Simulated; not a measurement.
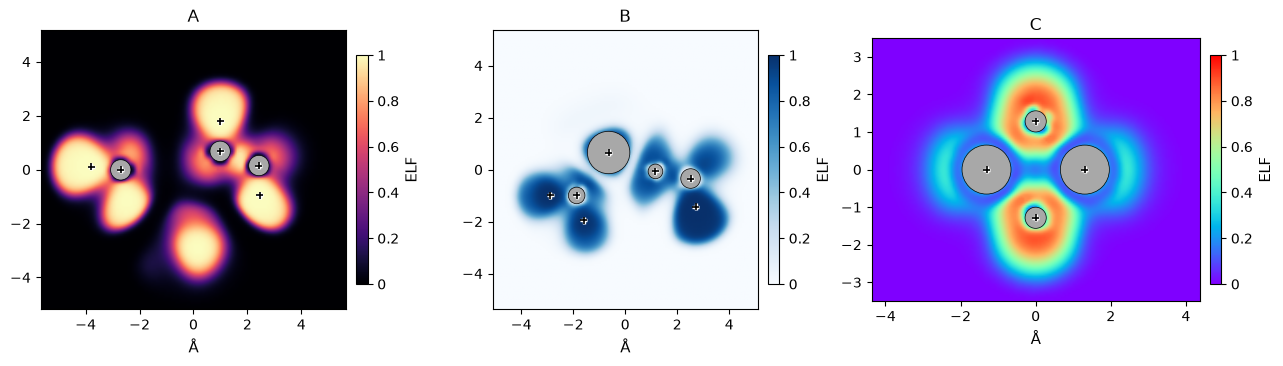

The ELF of 3 systems, each on a plane through atoms (crosses mark nuclei in the plane; grey discs cover the cores).

Method: RKS PBE0-D4/def2-TZVP.

System 1: C$_{6}$H$_{18}$GaP (Ga(PH3)Et3), the plane of atoms C21, C20 and H23. Geometry: r2SCAN-D4/def2-SVP.

```xyz
26

Ga   -0.0015   -0.0045   -0.5474
P     0.0056    0.0203    2.0867
H    -1.0105    0.7145    2.7997
H     1.1126    0.5651    2.7942
H    -0.0784   -1.1988    2.8144
C     1.9837   -0.0070   -0.7728
C     2.6872   -1.2440   -0.2096
H     2.4060    0.9140   -0.3290
H     2.1902    0.0768   -1.8571
H     3.7837   -1.2195   -0.3487
H     2.5116   -1.3610    0.8766
H     2.3215   -2.1706   -0.6835
C    -0.9948    1.7130   -0.7819
C    -0.2713    2.9471   -0.2384
H    -1.9995    1.6223   -0.3280
H    -1.1804    1.8381   -1.8660
H    -0.8422    3.8826   -0.3832
H    -0.0733    2.8658    0.8472
H     0.7101    3.0889   -0.7220
C    -0.9944   -1.7266   -0.7485
C    -2.4184   -1.7105   -0.1882
H    -0.4079   -2.5452   -0.2911
H    -1.0229   -1.9636   -1.8295
H    -2.9442   -2.6749   -0.3138
H    -2.4344   -1.4837    0.8948
H    -3.0382   -0.9384   -0.6749
```

System 2: C$_{2}$H$_{10}$N$_{2}$O$_{2}$Zr (Zr(NH2)2(OMe)2), the plane of atoms N2, Zr1 and O8. Geometry: B3LYP-D4/def2-SVP; core potentials replace the inner electrons of Zr.

```yaml
atoms:
  - { symbol: Zr, position_ang: [0.4360, 0.2194, 0.2603] }
  - { symbol: N, position_ang: [0.4912, 1.0175, 2.1577] }
  - { symbol: H, position_ang: [1.1828, 0.8014, 2.8753] }
  - { symbol: H, position_ang: [-0.1991, 1.6448, 2.5687] }
  - { symbol: N, position_ang: [2.3354, 0.4019, -0.5143] }
  - { symbol: H, position_ang: [2.8356, -0.2974, -1.0618] }
  - { symbol: H, position_ang: [2.9163, 1.2390, -0.4715] }
  - { symbol: O, position_ang: [-0.9060, 1.2668, -0.6767] }
  - { symbol: C, position_ang: [-1.6779, 1.9756, -1.5891] }
  - { symbol: H, position_ang: [-1.0472, 2.5454, -2.2980] }
  - { symbol: H, position_ang: [-2.3362, 2.6980, -1.0709] }
  - { symbol: H, position_ang: [-2.3241, 1.2997, -2.1806] }
  - { symbol: O, position_ang: [0.0587, -1.6859, 0.2050] }
  - { symbol: C, position_ang: [-0.3538, -2.9973, 0.4062] }
  - { symbol: H, position_ang: [0.4968, -3.6984, 0.3109] }
  - { symbol: H, position_ang: [-1.1189, -3.2957, -0.3354] }
  - { symbol: H, position_ang: [-0.7897, -3.1347, 1.4142] }
```

System 3: Ge$_{2}$H$_{4}$O$_{2}$, the plane of atoms O4, Ge1 and O8. Geometry: PBE-D4/def2-SVP.

```xyz
8

Ge   -0.6015   -0.4399    1.0760
H    -1.2736   -1.8366    1.1628
H    -0.7105    0.3853    2.3865
O     1.1051   -0.5061    0.4108
Ge    0.6015    0.4400   -1.0760
H     0.7103   -0.3856   -2.3862
H     1.2738    1.8366   -1.1632
O    -1.1050    0.5064   -0.4107
```

Q: Which map belongs to which system?

A: Panel A is system 1, C$_{6}$H$_{18}$GaP: the plane holds C and H. C–C (1.53 Å): the ELF peaks at about 0.95 between the atoms: localised, covalent bonding. Panel B is system 2, C$_{2}$H$_{10}$N$_{2}$O$_{2}$Zr: the plane holds Zr, N, H, O and C. C–O (1.39 Å): the ELF peaks at about 0.90 between the atoms: a shared but strongly polarised pair. Panel C is system 3, Ge$_{2}$H$_{4}$O$_{2}$: the plane holds Ge and O. Ge–O (1.83 Å): the ELF peaks at about 0.85 in the valence shell of O, 0.6 Å from its nucleus, and is about 0.35 at the midpoint.

Run times: 3 timed runs behind this (PBE0-D4/def2-TZVP single point; inputs of 8 to 26 atoms) took 1.3 to 19 s of wall time each, on 4 threads of various AMD EPYC and Intel Xeon processors. Launch command of the longest: `dft run in.yaml --threads 4 --pin off --events-out ev --progress --plain --max-ram 4787MiB`. The hosts were shared with other jobs. The program was a development build.
